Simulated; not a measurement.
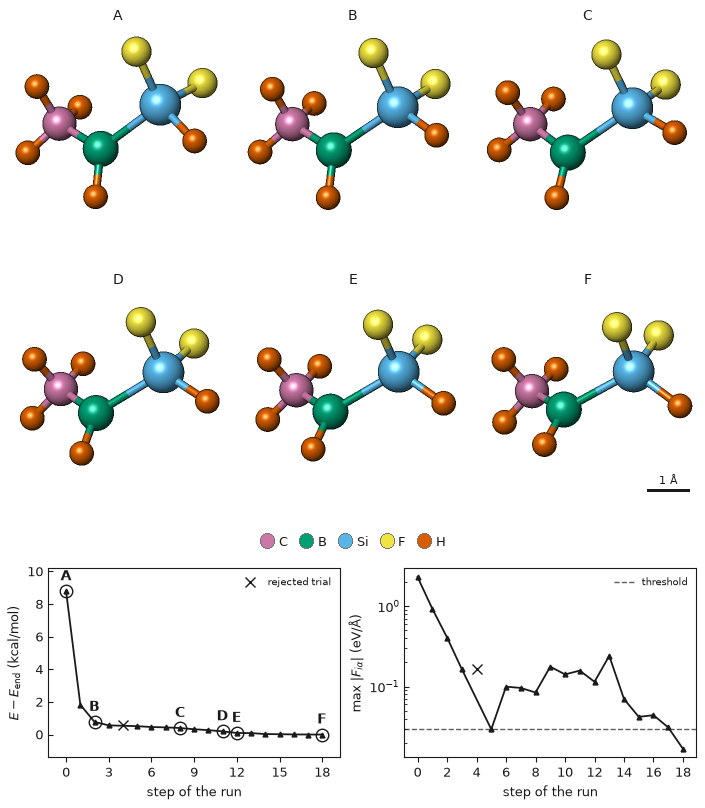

Frames of a relaxation of CH$_{5}$BF$_{2}$Si (coarse preliminary run), marked on the history of the run. The picture is a ball-and-stick view, seen at a tilt.

The start comes from a force field.

Theory: RKS PBE-D4/def2-SVP.

Input
```yaml
crystal:
  periodic: [false, false, false]
  atoms:
    - {symbol: C, position_ang: [-1.313300, -0.641400, 0.413500]}
    - {symbol: B, position_ang: [0.127700, -0.169500, 0.720700]}
    - {symbol: Si, position_ang: [1.205100, 0.621700, -0.679000]}
    - {symbol: F, position_ang: [1.467400, -0.457800, -1.946900]}
    - {symbol: F, position_ang: [0.518400, 2.032300, -1.237700]}
    - {symbol: H, position_ang: [-1.941500, 0.306300, 0.070900]}
    - {symbol: H, position_ang: [-1.337500, -1.357500, -0.399700]}
    - {symbol: H, position_ang: [-1.791100, -1.005800, 1.306200]}
    - {symbol: H, position_ang: [0.578700, -0.307200, 1.847400]}
    - {symbol: H, position_ang: [2.569200, 0.927800, -0.092500]}
basis:
  gaussian: {orbitals: def2-SVP}
hamiltonian: {xc: pbe, dispersion: d4}
relax: {f_tol: 0.03, max_steps: 200}
```

Launched with:
```bash
dft run in.yaml --threads 4 --pin off --events-out ev --progress --plain --max-ram 10444MiB
```

What happens along the run?

Over 17 accepted moves (18 points after the start) the energy falls by 8.78 kcal/mol. The largest force component goes from 2.3 to 0.017 eV/Å. The line search rejected the trial step at point 4 of the run, counted from 0. The forces were under the threshold at step 5 (counted from 0), but the run went on from there. The atom that moves furthest after the best rigid fit is H9 (0.84 Å). Largest moves by element: H 0.84 Å, F 0.50 Å, B 0.23 Å, C 0.16 Å, Si 0.11 Å. Among the contacts that change: B2–Si3 1.935 → 2.023 Å, C1–H6 1.187 → 1.125 Å, Si3–F4 1.686 → 1.642 Å, C1–H7 1.084 → 1.107 Å. Bond angles that change, for instance: B2–Si3–H10 107.7° → 118.4°, B2–C1–H6 107.9° → 100.3°, B2–C1–H8 110.6° → 116.0°. Among other motions, groups turn about B2–Si3 by about 40°, C1–B2 by about 30°. Cost: 20 s on 4 threads of Arm Neoverse V1, on a shared host. From step 0 to 2: H10 moves most (0.24 Å), energy −8.01 kcal/mol. From step 2 to 8: H9 moves most (0.19 Å), energy −0.37 kcal/mol. From step 8 to 11: H9 moves most (0.29 Å), energy −0.20 kcal/mol. From step 11 to 12: H9 moves most (0.15 Å), energy −0.10 kcal/mol. From step 12 to 18: F5 moves most (0.17 Å), energy −0.10 kcal/mol.

| step | E − E(0), kcal/mol | largest force component, eV/Å | note |
| --- | --- | --- | --- |
| 0 | 0.00 | 2.3125 |  |
| 1 | -6.95 | 0.9324 |  |
| 2 | -8.01 | 0.4087 |  |
| 3 | -8.22 | 0.1651 |  |
| 4 | -8.19 | 0.1652 | rejected |
| 5 | -8.27 | 0.0294 |  |
| 6 | -8.32 | 0.0999 |  |
| 7 | -8.34 | 0.0963 |  |
| 8 | -8.38 | 0.0845 |  |
| 9 | -8.45 | 0.1773 |  |
| 10 | -8.51 | 0.1419 |  |
| 11 | -8.58 | 0.1583 |  |
| 12 | -8.68 | 0.1149 |  |
| 13 | -8.69 | 0.2413 |  |
| 14 | -8.75 | 0.0701 |  |
| 15 | -8.76 | 0.0421 |  |
| 16 | -8.77 | 0.0441 |  |
| 17 | -8.78 | 0.0311 |  |
| 18 | -8.78 | 0.0168 |  |
